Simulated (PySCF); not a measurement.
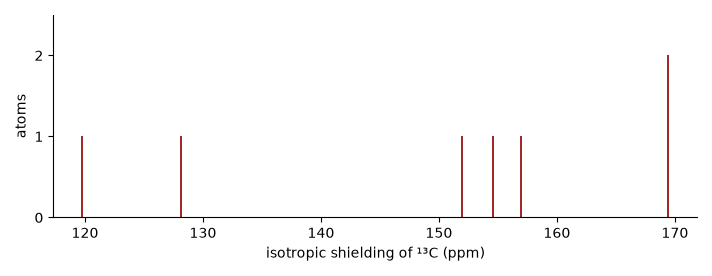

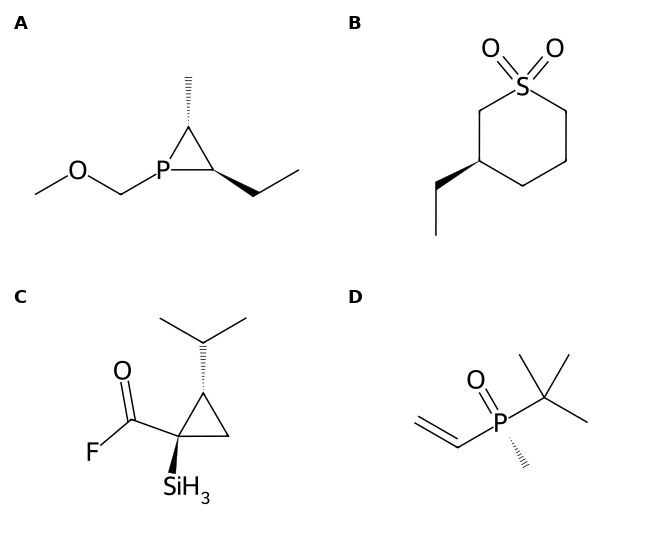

The sticks are computed shieldings of one of the molecules, for one fixed geometry (GFN2-xTB) with near-equal lines merged to their mean. Low shielding means a high chemical shift. Method: GIAO PBE0/pcSseg-1 NMR shielding, non-relativistic, gas phase (PySCF 2.14.0).

### Match the spectrum to a structure.

A, `CC[C@@H]1[C@@H](C)P1COC`. Its 7 C atoms give lines at 119.8, 128.1, 151.9, 154.6, 156.9, 169.4 (2 atoms) ppm.

The geometry is semi-empirical. Around P, Si such bond lengths and angles can be off by a tenth of an ångström or more and by several degrees, and values that hang on the shape move with them.

Timing: 4 timed runs behind this (PBE0/pcSseg-1 NMR shielding; inputs of 23 to 24 atoms) took 61 to 67 s of wall time each, on one thread of Arm Neoverse V1. The hosts were shared with other jobs.
